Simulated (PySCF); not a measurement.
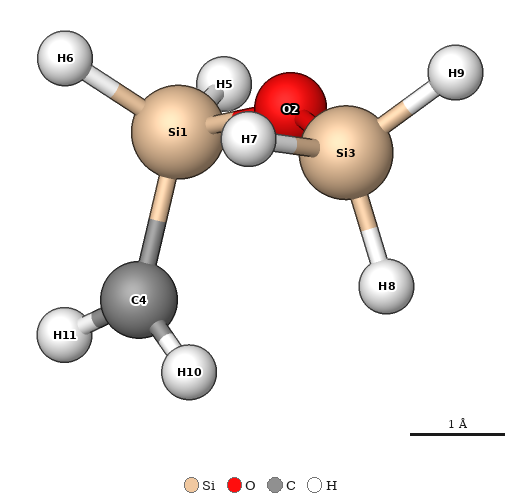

Figure 1. The structure as given in the input (ball-and-stick view, seen at a tilt; atoms are numbered from 1 in the order of the input).

# EPR calculation, with input and output: CH7OSi2

CH7OSi2, multiplicity 2, SMILES [CH2][SiH2]O[SiH3], computed with UKS B3LYP, IGLO-III on C O Si, pcH-1 on H, non-relativistic, mean-field spin-orbit, GIAO (PySCF 2.14.0).

## Input
```
{"job": {"kind": "epr"}, "charge": 0, "multiplicity": 2}
Si    -0.457334     1.225447    -0.186811
O      0.902204     0.276253    -0.268158
Si     1.571600    -1.162254     0.202773
C     -1.981960     0.187362    -0.263349
H     -0.408952     2.186131    -1.330116
H     -0.437278     2.015441     1.085078
H      1.547351    -1.294873     1.691748
H      0.812916    -2.307161    -0.388932
H      2.981754    -1.205721    -0.275155
H     -1.958935    -0.898382    -0.411604
H     -2.987273     0.617255    -0.185186
```

The first line tells a small driver script what to run in PySCF; the rest is the geometry in Å.

Run on 1 CPU thread, shared host.

Launched with:
```bash
OMP_NUM_THREADS=1 python <driver script> task.json out
```

## The program's output
```
UKS, coarse grid
  cycle   1  E = -696.53635525  |g| = 6.15e-01
  cycle   2  E = -696.17336381  |g| = 1.14e+00
  cycle   3  E = -696.65941846  |g| = 9.90e-02
  cycle   4  E = -696.66280530  |g| = 4.40e-02
  cycle   5  E = -696.66373587  |g| = 8.24e-03
  cycle   6  E = -696.66376968  |g| = 1.74e-03
  cycle   7  E = -696.66377167  |g| = 5.34e-04
UKS, final grid
  cycle   1  E = -696.66382154  |g| = 3.80e-04
  cycle   2  E = -696.66382156  |g| = 4.41e-04
  cycle   3  E = -696.66382162  |g| = 1.26e-04
  cycle   4  E = -696.66382163  |g| = 3.91e-05
  cycle   5  E = -696.66382163  |g| = 8.35e-06
E = -696.66382163 Eh   <S^2> = 0.7537 (exact 0.7500)
g shifts (ppm)      1          2          3
  rmc          -119       -119       -119
  gc             -1         30         23
  oz_so          88        611        657
  total         -33        522        560
hyperfine (MHz)  atom isotope    a_iso     a_fc   dipolar eigenvalues
    0  29Si      54.74      54.84     -2.12      0.56      1.56
    1   17O       1.15       1.15     -0.41     -0.02      0.42
    2  29Si       0.08       0.08     -0.49      0.21      0.28
    3   13C      74.13      74.28    -74.54    -74.45    148.98
    4    1H      70.05      70.05     -3.38     -1.81      5.20
    5    1H      61.44      61.44     -3.30     -2.09      5.39
    6    1H       0.22       0.22     -0.97     -0.95      1.93
    7    1H       0.12       0.12     -1.38     -1.22      2.60
    8    1H       0.10       0.10     -0.55     -0.53      1.07
    9    1H     -58.08     -58.09    -36.21     -0.72     36.93
   10    1H     -57.22     -57.24    -36.03     -1.09     37.12
```

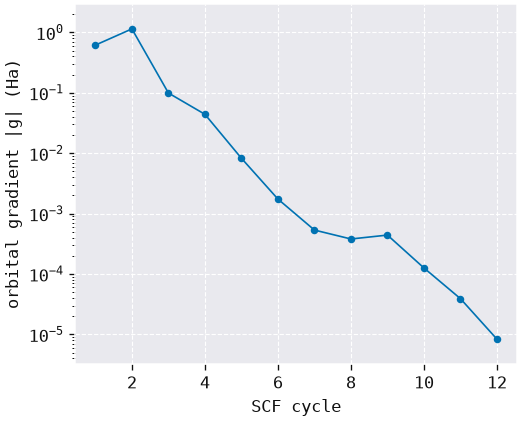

Figure 2. Convergence of the self-consistent field: orbital gradient |g| against the SCF cycle. All cycles printed in the log are drawn one after another.

## Summary

```csv
quantity,value
outcome,converged
total energy,−696.663822 hartree
⟨S²⟩,0.754
isotropic g,2.0027
wall time,32 s
peak memory,0.82 GiB
```

Hardware used: one thread of Arm Neoverse V1. The machine was shared with other jobs.
